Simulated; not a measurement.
WSe2: single-point calculation

- system: WSe2 (R3m, 3 atoms in the cell)
- method: DFT, PBEsol, plane waves, PAW, no spin polarisation

The structure was built on a prototype by a generator. The run did not end well. The geometry comes from this level: r2scan-rvv10.

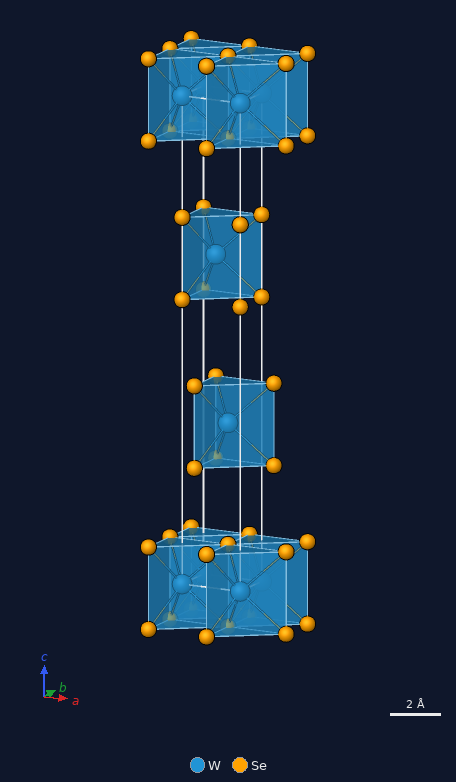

Figure 1. The input geometry (polyhedral view of the cell 3 times as large as that of the calculation, set on its symmetry axes, seen slightly off an axis; polyhedra are completed across the faces of the cell).

Input
```yaml
crystal:
  lattice:
    - [1.6510739566, 0.9532479933, 6.5796479446]
    - [-1.6510739566, 0.9532479933, 6.5796479446]
    - [0.0, -1.9064959866, 6.5796479446]
  atoms:
    - { symbol: W, position: [-1.83143e-05, -1.83143e-05, -1.83143e-05] }
    - { symbol: Se, position: [0.4176504316, 0.4176504316, 0.4176504316] }
    - { symbol: Se, position: [0.2490345494, 0.2490345494, 0.2490345494] }
kpoints:
  mp_grid: { grid: [6, 6, 6] }
hamiltonian:
  xc: pbesol
scf:
  occupations: { method: fixed }
  n_extra_bands: 4
  max_iter: 3
output:
  forces: true
  stress: true
  eigenvalues: true
```

Machine: 4 threads of an x86-64 CPU, shared host.

Command:
```bash
dft run input.yaml --threads 4 --pin off --max-ram 3686MiB --backend cpu --events-out ev --progress --plain --runs-dir out
```

Log
```
basis.fft_grid_basis auto: the FFT boxes are laid along the combinations [[1, 0, -1], [0, 1, -1], [0, 0, 1]] of the cell's own vectors, 3.302, 3.302 and 6.850 Å long. The dense box has 24×24×48 points. Along the cell's own vectors, as sized, it would have 48×48×48, 4.00 times as many. Of the 6 symmetry operations that the crystal satisfies within crystal.symmetry.tolerance (time reversal apart; of a slab, those that keep its plane) the dense box along the cell's own vectors carries 6, and the one as laid loses 4 of those. basis.fft_grid_basis: typed keeps the cell's own vectors: state it where this run's energies or levels are differenced outside the engine with another run's, or held beside a run that keeps those vectors.
scf.n_extra_bands = 4 over 23 filled bands (N_el = 46.0): the run solves 27 bands
Engine: dft, x86_64-unknown-linux-gnu
Pseudopotentials: kind: paw
Pseudopotential: W, paw, valence charge 14, recommended cutoff 420 eV (normal), W.paw
Pseudopotential: Se, paw, valence charge 16, recommended cutoff 420 eV (normal), Se.paw
Functional definition: PBEsol
  exchange = pbesol_x
  correlation = pbesol_c
Crystal: 3 atoms, lattice volume = 62.134 Å³
Basis set: ecut = 420 eV, 1239 PW (Γ), FFT grids on a1−a3, a2−a3, a3, exchange–correlation on 48×48×96 points (8 copies of the dense FFT grid, shifted against one another)
Bands: 27, of which v1, the nominal top of the filled ones, is band 23 counted from 1 (22 counted from 0)
Symmetry: 6 space group operations
Space group: R3m (ITA 160), of the structure as read, at distance tolerance 4.0e-5 Å
k-points: 32 of 216 (time reversal used)
Non-local potential: W, projectors of the file, l = 0: 3, l = 1: 2, l = 2: 2, l = 3: 1
Non-local potential: Se, projectors of the file, l = 0: 2, l = 1: 2, l = 2: 3, l = 3: 1
PAW form: soft (Blöchl's): semilocal exchange-correlation on the pseudo side does not see the compensation charge
PAW frozen core: W, regenerated for the run's functional, and the local potential with it (the file was generated under x = pbe(κ = 0.804, μ = 0.2195149727645171), c = pbe(β = 0.06672455060314922))
PAW frozen core: Se, regenerated for the run's functional, and the local potential with it (the file was generated under x = pbe(κ = 0.804, μ = 0.2195149727645171), c = pbe(β = 0.06672455060314922))
PAW one-centre angular grid: W, 590 points (default); XC on 64 Gauss nodes
PAW one-centre angular grid: Se, 590 points (default); XC on 64 Gauss nodes
Initial density: superposition of atomic densities (neutral atoms: chi_scale 0, normalization atom), corrected by the library's trained network
Initial wavefunctions: pseudopotential atomic-orbital guess
Functional: x = pbesol(κ = 0.804, μ = 0.12345679012345678), c = pbesol(β = 0.046)
SCF iter   1: F=—  HF=-21106.750542 eV  |F-HF|=—  |Δ(HF+E_count)|=         —  Δρ=5.06e-3  dr2=1.32e-2  ethr=1.77e-3  ⟨swp⟩=5.6  Hψ=7963  notcnv=0
preconditioner: auto → Resta (q_TF=auto, 2.595 Å⁻¹)  ε∞=6.8  [insulator: Δε(μ)=1.047 eV  Ē_g=8.324 eV  n_scr=22 (ndim 8)  ℏωp=20.0 eV  f_vac=0.064  ε∞_Penn≈6.8]
SCF iter   2: F=—  HF=-21106.751254 eV  |F-HF|=—  |Δ(HF+E_count)|=   7.12e-4  Δρ=2.69e-3  dr2=1.66e-3  ethr=2.86e-5  ⟨swp⟩=3.8  Hψ=5099  notcnv=0
SCF iter   3: F=—  HF=-21106.752081 eV  |F-HF|=—  |Δ(HF+E_count)|=   8.26e-4  Δρ=1.44e-3  dr2=4.81e-4  ethr=3.61e-6  ⟨swp⟩=3.0  Hψ=4510  notcnv=0
Error: did not converge after 3 iterations: dr2 = 4.81e-4 (threshold 1.00e-7), under the density mixer `msr1`, which `scf.mixing.algorithm: auto` chose by the deck's other keys (type `scf.mixing.algorithm: msr1` to keep it); at k-index 24, counted from 0 in this SCF's own list of k-points, the highest band that the last eigensolve's fill by count filled, 12.111556 eV, and the lowest that it left empty, 13.683382 eV, lay 1.572e0 eV apart, the closest at any k-point: where those lie closer than the levels still move from one iteration to the next, and no symmetry of the run holds them equal, such a fill need not settle, and opposed starting moments at zero total moment, or else a narrow smearing, may settle it (`scf.occupations.method`, Limitations, in the input reference); raise `scf.max_iter`, which need not help a stalled SCF, or adjust the mixing (`scf.mixing`) or, under a smearing, its width (`scf.occupations.width`, in either direction: another width is another result); this SCF holds its density and magnetisation to the symmetry operations that it keeps, and cannot end on a state that breaks one of them: if the state sought breaks one, re-run with `crystal.symmetry.detect: false`, without `crystal.symmetry.time_reversal: true`, on a non-collinear deck whose state breaks time reversal, with `crystal.symmetry.time_reversal: false` beside it (there exact exchange or a DFT+U term alone can polarise the run; a magnetic state wants starting moments), where the deck allows it (that run may end on another state, and need not converge either); this run sums exchange and correlation on more points than the dense box has (`basis.xc_grid`), where a deck that converges on the dense box may not converge: try another level (where the key is left out runs that use forces, runs that use the stress, dielectric runs by a finite field, finite-displacement phonons, runs of phonons.displacement_patterns under a GGA or a meta-GGA, phonons by method: dfpt, dielectric runs by the response, runs on support functions, runs on PAW files under a meta-GGA or a hybrid on one, runs at kind: all_electron or under a hybrid on a GGA, runs under a text's formulas of a gradient, and runs on PAW files that evaluate rPW86 or Becke's exchange or LYP's correlation can take a finer level, which can go by the root key accuracy; a number is taken as typed), or, where it is served, `1`, the dense box, on which forces and the stress change with where the atoms sit on the grid; a lower level also moves a field's Born charges, by the response (dielectric, § Limitations, in the input reference) or by a finite field; under a meta-GGA, try another mixer (`scf.mixing.algorithm: anderson` or `broyden`); mind that the stability of the state on which such a run converges can go unchecked at the default of `scf.lower_state_search`; see `basis.xc_grid`, Limitations — the other mixer that `auto` picks from is left to try (`scf.mixing.algorithm: broyden`); it can need more iterations, either can converge an SCF that the other leaves open, and the two can end on different states; the input reference at `scf.mixing.algorithm` says more, and from which start to try it
```

What the run reported

- outcome: not converged
- space group (tolerance 0.01 Å): R3m (160)
- wall time: 3 s (CPU time 9.7 s)
- peak memory: 0.34 GiB

Some settings of this run were drawn to be unusual or wrong. The run did not converge: “did not converge after 3 iterations: dr2 = 4.81e-4 (threshold 1.00e-7), under the density mixer `msr1`, which `scf.mixing.algorithm: auto` chose by the deck's other keys (type `scf.mixing.algorithm: msr1` to keep it) …” Its last values are not results.
